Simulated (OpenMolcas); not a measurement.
# Mo³⁺ complex: multiconfigurational calculation

System: Mo³⁺ with 6 ligands (F; octahedron, 2.06 Å), neutralised by 6 outer point charges of +0.5 e, whose field is part of the energies.
Method: state-averaged SS-CASPT2, IPEA shift 0.25, imaginary shift 0.1 hartree, closed shells 4s 4p of the metal and the valence shells of the ligands correlated, active space 3 electrons in the shell 4d, basis ANO-RCC-VTZP on the metal and ANO-RCC-VDZP on the ligands, DKH2 scalar Hamiltonian, spin-orbit coupling by RASSI with atomic mean-field integrals (OpenMolcas).

### The program's output (extracts)
```
--- CASPT2 ---
Orbital specifications:
      -----------------------

      Symmetry species                           1   2
                                                ag  au
      Frozen orbitals                           11   9
      Inactive orbitals                         13  15
      Active orbitals                            5   0
      Secondary orbitals                        49  50
      Deleted orbitals                           0   0
      Number of basis functions                 78  74
Type of calculation                        SS-CASPT2
      Fock operator                              state-specific
      IPEA shift                                 0.25
      Real shift                                 0.00
      Imaginary shift                            0.10
      The input orbitals will be transformed to quasi-canonical
Reference energy:       -4644.0775000571
      E2 (Non-variational):      -1.6954311147
      Shift correction:          -0.0012402543
      E2 (Variational):          -1.6966713690
      Total energy:           -4645.7741714261
      Residual norm:              0.0000009335
      Reference weight:           0.70800
      Contributions to the CASPT2 correlation energy
      Active & Virtual Only:         -0.0166146705
      One Inactive Excited:          -0.1752549460
      Two Inactive Excited:          -1.5035614983
Reference energy:       -4643.9749435550
      E2 (Non-variational):      -1.6929200121
      Shift correction:          -0.0012419459
      E2 (Variational):          -1.6941619580
      Total energy:           -4645.6691055129
      Residual norm:              0.0000001045
      Reference weight:           0.70819
      Contributions to the CASPT2 correlation energy
      Active & Virtual Only:         -0.0165088974
      One Inactive Excited:          -0.1814951872
      Two Inactive Excited:          -1.4949159275
::    CASPT2 Root  1     Total energy:  -4645.77417143
::    CASPT2 Root  2     Total energy:  -4645.66910551
::    CASPT2 Root  3     Total energy:  -4645.66913906
::    CASPT2 Root  4     Total energy:  -4645.66906679
::    CASPT2 Root  5     Total energy:  -4645.64201835
::    CASPT2 Root  6     Total energy:  -4645.64202399
::    CASPT2 Root  7     Total energy:  -4645.64201917
::    CASPT2 Root  8     Total energy:  -4645.55450003
::    CASPT2 Root  9     Total energy:  -4645.55449891
::    CASPT2 Root 10     Total energy:  -4645.55454546
--- CASPT2 ---
Orbital specifications:
      -----------------------

      Symmetry species                           1   2
                                                ag  au
      Frozen orbitals                           11   9
      Inactive orbitals                         13  15
      Active orbitals                            5   0
      Secondary orbitals                        49  50
      Deleted orbitals                           0   0
      Number of basis functions                 78  74
Type of calculation                        SS-CASPT2
      Fock operator                              state-specific
      IPEA shift                                 0.25
      Real shift                                 0.00
      Imaginary shift                            0.10
      The input orbitals will be transformed to quasi-canonical
Reference energy:       -4644.0101360285
      E2 (Non-variational):      -1.7118815244
      Shift correction:          -0.0012888742
      E2 (Variational):          -1.7131703986
      Total energy:           -4645.7233064271
      Residual norm:              0.0000005236
      Reference weight:           0.70431
      Contributions to the CASPT2 correlation energy
      Active & Virtual Only:         -0.0245074748
      One Inactive Excited:          -0.1797174300
      Two Inactive Excited:          -1.5076566196
Reference energy:       -4644.0101360284
      E2 (Non-variational):      -1.7117052773
      Shift correction:          -0.0012894473
      E2 (Variational):          -1.7129947246
      Total energy:           -4645.7231307530
      Residual norm:              0.0000005295
      Reference weight:           0.70434
      Contributions to the CASPT2 correlation energy
      Active & Virtual Only:         -0.0245158513
      One Inactive Excited:          -0.1795329524
      Two Inactive Excited:          -1.5076564737
::    CASPT2 Root  1     Total energy:  -4645.72330643
::    CASPT2 Root  2     Total energy:  -4645.72313075
::    CASPT2 Root  3     Total energy:  -4645.72277254
::    CASPT2 Root  4     Total energy:  -4645.72274393
::    CASPT2 Root  5     Total energy:  -4645.72245501
::    CASPT2 Root  6     Total energy:  -4645.69304068
::    CASPT2 Root  7     Total energy:  -4645.69313507
::    CASPT2 Root  8     Total energy:  -4645.69313557
::    CASPT2 Root  9     Total energy:  -4645.63220178
::    CASPT2 Root 10     Total energy:  -4645.62032496
::    CASPT2 Root 11     Total energy:  -4645.62031582
::    CASPT2 Root 12     Total energy:  -4645.62029799
::    CASPT2 Root 13     Total energy:  -4645.61971523
::    CASPT2 Root 14     Total energy:  -4645.61971992
::    CASPT2 Root 15     Total energy:  -4645.61983818
::    CASPT2 Root 16     Total energy:  -4645.61565865
::    CASPT2 Root 17     Total energy:  -4645.61606636
::    CASPT2 Root 18     Total energy:  -4645.60220670
::    CASPT2 Root 19     Total energy:  -4645.60220359
::    CASPT2 Root 20     Total energy:  -4645.60213016
::    CASPT2 Root 21     Total energy:  -4645.58541908
::    CASPT2 Root 22     Total energy:  -4645.58533146
::    CASPT2 Root 23     Total energy:  -4645.58550620
::    CASPT2 Root 24     Total energy:  -4645.58301385
::    CASPT2 Root 25     Total energy:  -4645.54165873
::    CASPT2 Root 26     Total energy:  -4645.54166393
::    CASPT2 Root 27     Total energy:  -4645.51502755
::    CASPT2 Root 28     Total energy:  -4645.51495884
::    CASPT2 Root 29     Total energy:  -4645.51495242
::    CASPT2 Root 30     Total energy:  -4645.50799910
```

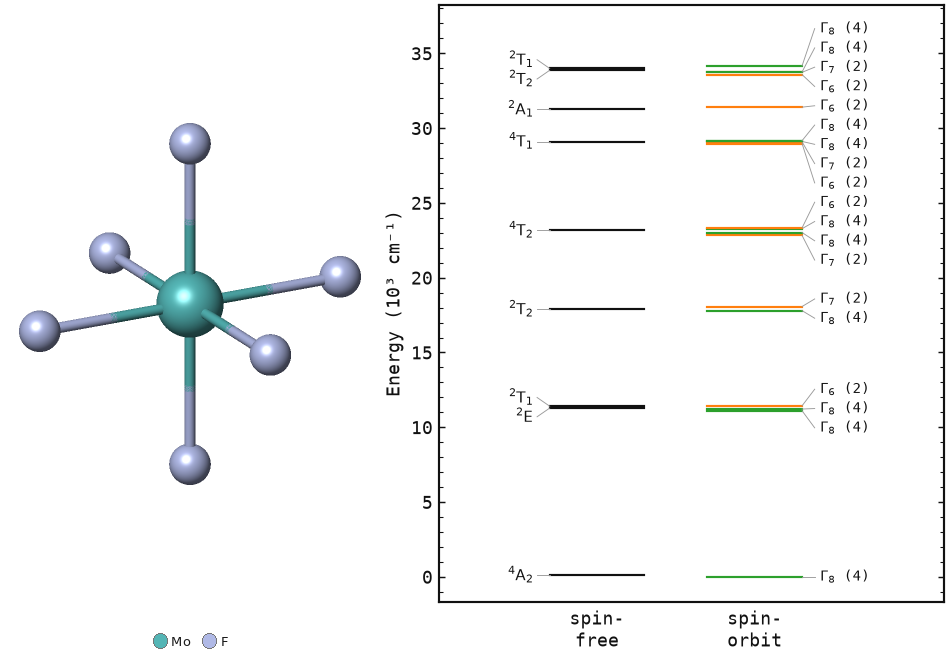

Fig. 1: Mo³⁺ (4d³) with 6 ligands, F⁻, at 2.06 Å (arrangement: octahedron, Oh), neutralised by outer point charges of +0.5 e, and its levels. Labels give the representation in O, Td, D4 or D3 as the site allows (double group for half-integer spin) where it could be assigned and, in brackets, the degeneracy; spin-free states, where drawn, share the zero of the spin-orbit levels. The ground level is Γ₈, 4-fold degenerate, 100 % from states of spin multiplicity 4. The next level lies at 11,100 cm⁻¹ (Γ₈). The lowest spin-free state is ⁴A₂; of the same spin there follow at 23,100 cm⁻¹ (⁴T₂) and 29,000 cm⁻¹ (⁴T₁) above it.

### The input
```
&GATEWAY
Coord
7

Mo 0.0 0.0 0.0
F 2.060000 0.000000 0.000000
F 0.000000 2.060000 0.000000
F -2.060000 0.000000 0.000000
F 0.000000 -2.060000 0.000000
F 0.000000 0.000000 2.060000
F 0.000000 0.000000 -2.060000
Basis=Mo.ANO-RCC-VTZP,F.ANO-RCC-VDZP
Group=XYZ
NoMove
AngMom=0.0 0.0 0.0
AMFI
RICD
XField
3 Angstrom 0
4.860000 0.000000 0.000000 0.500000
0.000000 4.860000 0.000000 0.500000
0.000000 0.000000 4.860000 0.500000
&SEWARD
&RASSCF
FileOrb=start.orb
Symmetry=1
Spin=4
nActEl=3 0 0
Inactive=24 24
Ras2=5 0
CIRoot=10 10 1
SDav=10
CIMx=300
Iter=150 100
PrWF=0.3
OrbListing=Nothing
MaxOrb=0
LevShft=1.0
>>> COPY $Project.JobIph JOB001
&RASSCF
FileOrb=start.orb
Symmetry=1
Spin=2
nActEl=3 0 0
Inactive=24 24
Ras2=5 0
CIRoot=40 40 1
SDav=40
CIMx=300
Iter=150 100
PrWF=0.3
OrbListing=Nothing
MaxOrb=0
LevShft=1.0
>>> COPY $Project.JobIph JOB002
&RASSI
NrOfJobIphs=2 10 40
1 2 3 4 5 6 7 8 9 10
1 2 3 4 5 6 7 8 9 10 11 12 13 14 15 16 17 18 19 20 21 22 23 24 25 26 27
28 29 30 31 32 33 34 35 36 37 38 39 40
IphNames
JOB001
JOB002
EJob
SpinOrbit
DIPRint=1.0
SOCoupling=1000.0
Subsets=2
Property=9
'ANGMOM' 1 'ANGMOM' 2 'ANGMOM' 3 'MLTPL  1' 1 'MLTPL  1' 2 'MLTPL  1' 3
'AMFI' 1 'AMFI' 2 'AMFI' 3
SOProperty=3
'ANGMOM' 1 'ANGMOM' 2 'ANGMOM' 3
>>> COPY JOB001 $Project.JobIph
&CASPT2
Multistate=10 1 2 3 4 5 6 7 8 9 10
NoMult
Frozen=11 9
IPEA=0.25
Imaginary=0.1
MaxIter=60
WThr=0.0 0.3 0.05
PrWF=0.5
NoMix
>>> COPY JOB002 $Project.JobIph
&CASPT2
Multistate=40 1 2 3 4 5 6 7 8 9 10 11 12 13 14 15 16 17 18 19 20 21 22
23 24 25 26 27 28 29 30 31 32 33 34 35 36 37 38 39 40
NoMult
Frozen=11 9
IPEA=0.25
Imaginary=0.1
MaxIter=60
WThr=0.0 0.3 0.05
PrWF=0.5
NoMix
```

The file start.orb holds starting orbitals from an earlier step. A driver script formed the levels outside the program, from RASSI's spin-orbit matrix and the CASPT2 energies (for multi-state variants, the effective Hamiltonian), averaged over the components of each term or state. The log and the time are those of the CASPT2 step.

Run as:
```bash
OMP_NUM_THREADS=1 MOLCAS_MEM=2457 MOLCAS_PROJECT=a pymolcas a.inp > a.log  # once for each step of the input, in one work folder
```

### Key numbers

- outcome: converged
- energy of the lowest spin-free term: −4645.77417 hartree
- energy of the lowest spin-orbit level: −4645.77463 hartree
- CASPT2 correlation energy: −1.6967 hartree
- largest spread among components of a term: 89.5 cm⁻¹
- lowest reference weight: 0.699
- hardware: 1 thread of Arm Neoverse V1, 24 GiB of memory available, shared host
- wall time: 3.1 min
- peak memory: 0.4 GiB

### Notes

The components of ²E, which symmetry makes degenerate, are split by 89 cm⁻¹ in CASPT2, and those of 1 more by over 50 cm⁻¹. This is an artefact; the levels of such states rest on averages and are uncertain by about as much. Limits: distances are set from ionic radii, not optimised.
